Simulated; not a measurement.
**NaMgF3: one candidate structure**

Aim: relax NaMgF3 from this start, hexagonal perovskite (2H) type (P6_3/mmc, No. 194), and see where it ends.

Method: DFT PBE, scalar-relativistic, plane waves, PAW.

1 further run of the same task is left out (it didn't finish). Runs told in other sessions of the task aren't counted.

## (1) The structure to begin with

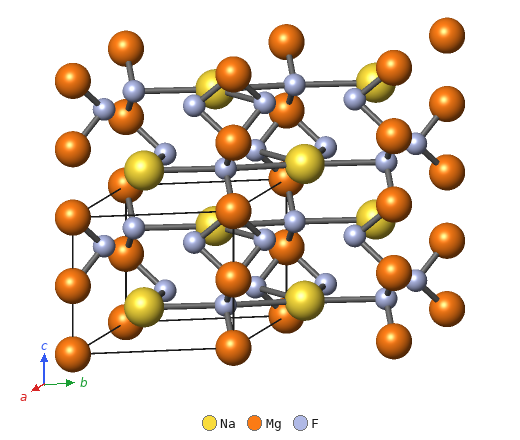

Start, viewed slightly off an axis; sodium yellow, magnesium orange, fluorine light blue. 1×2×2 cells are drawn. Atoms on the faces are drawn again on the opposite ones.

As a file:

```cif
data_structure
_symmetry_space_group_name_H-M 'P 1'
_symmetry_Int_Tables_number 1
_cell_length_a 5.3154
_cell_length_b 5.3154
_cell_length_c 4.5412
_cell_angle_alpha 90.000
_cell_angle_beta 90.000
_cell_angle_gamma 120.000
_cell_volume 111.11
loop_
_atom_site_label
_atom_site_type_symbol
_atom_site_fract_x
_atom_site_fract_y
_atom_site_fract_z
_atom_site_occupancy
Na1 Na 0.33333 0.66667 0.75000 1
Na2 Na 0.66667 0.33333 0.25000 1
Mg1 Mg 0.00000 0.00000 0.50000 1
Mg2 Mg 0.00000 0.00000 0.00000 1
F1 F 0.14600 0.29200 0.25000 1
F2 F 0.85400 0.14600 0.75000 1
F3 F 0.85400 0.70800 0.75000 1
F4 F 0.14600 0.85400 0.25000 1
F5 F 0.70800 0.85400 0.25000 1
F6 F 0.29200 0.14600 0.75000 1
```

## (2) Quick check of gap, pressure and forces

File input.yaml:

```yaml
crystal:
  lattice:
    - [5.3153730009, 0.0, 0.0]
    - [-2.6576865005, 4.6032480494, 0.0]
    - [0.0, 0.0, 4.5411978924]
  atoms:
    - { symbol: Na, position: [0.3333333333, 0.6666666667, 0.75] }
    - { symbol: Na, position: [0.6666666667, 0.3333333333, 0.25] }
    - { symbol: Mg, position: [0.0, 0.0, 0.5] }
    - { symbol: Mg, position: [0.0, 0.0, 0.0] }
    - { symbol: F, position: [0.146, 0.2919999999, 0.25] }
    - { symbol: F, position: [0.854, 0.146, 0.75] }
    - { symbol: F, position: [0.854, 0.7080000001, 0.75] }
    - { symbol: F, position: [0.146, 0.854, 0.25] }
    - { symbol: F, position: [0.7080000001, 0.854, 0.25] }
    - { symbol: F, position: [0.2919999999, 0.146, 0.75] }
basis:
  ecutwfc: 420
kpoints:
  mp_grid: { grid: [6, 6, 4] }
hamiltonian:
  xc: pbe
scf:
  occupations: { method: gaussian, width: 0.1 }
  lower_state_search: "off"
output:
  forces: true
  stress: true
  eigenvalues: true
```

Launch:

```bash
$ dft run input.yaml --threads 1 --pin off --max-ram 2560MiB --backend cpu --events-out ev --progress --plain --runs-dir out
```

Standard output, cut to the lines that bear on the results:

```text
Warning: RAYON_NUM_THREADS=1 ignored (pool sized by the plan → 1); use --threads N
[...]
Pseudopotentials: kind: paw
Pseudopotential: Na, paw, valence charge 9, recommended cutoff 420 eV (normal), Na.paw
Pseudopotential: Mg, paw, valence charge 10, recommended cutoff 420 eV (normal), Mg.paw
Pseudopotential: F, paw, valence charge 7, recommended cutoff 420 eV (normal), F.paw
Functional definition: PBE
[...]
Crystal: 10 atoms, lattice volume = 111.114 Å³
Basis set: ecut = 420 eV, 2181 PW (Γ), exchange–correlation on 72×72×64 points (8 copies of the dense FFT grid, shifted against one another)
Bands: 50, of which v1, the nominal top of the filled ones, is band 40 counted from 1 (39 counted from 0)
Symmetry: 24 space group operations
[...]
E sigma→0 (E₀):  -11680.167628 eV
Fermi energy:    5.631077 eV
[...]
--- Forces (eV/Å), atoms counted from 1 ---
  atom   1  Na     0.00000000    -0.00000000    -0.00000000
  atom   2  Na    -0.00000000     0.00000000     0.00000000
  atom   3  Mg     0.00000000     0.00000000     0.00000000
  atom   4  Mg    -0.00000000     0.00000000     0.00000000
  atom   5  F     -0.00000000     5.10939146    -0.00000000
  atom   6  F     -4.42486280     2.55469573     0.00000000
  atom   7  F      0.00000000    -5.10939146     0.00000000
  atom   8  F      4.42486280    -2.55469573     0.00000000
[...]
--- Stress (GPa, compression-positive) ---
       29.458307       0.000000       0.000000
        0.000000      29.458307       0.000000
        0.000000       0.000000      47.973665
  P = ⅓ Tr σ = 35.6301 GPa (356.301 kbar)
--- Band table (eV; the first three rows and the last of 21) ---
[...]
```

Run time: 4.3 s. Hardware: 1 thread of Arm Neoverse V2, shared host; peak memory 0.38 GiB.

Read-out: pressure 35.6 GPa, largest force 5.11 eV/Å, gap on this mesh 6.57 eV. With stress or forces this large, a rough relaxation on a coarse mesh goes ahead of the careful one.

(Continued in part 2 of 3.)
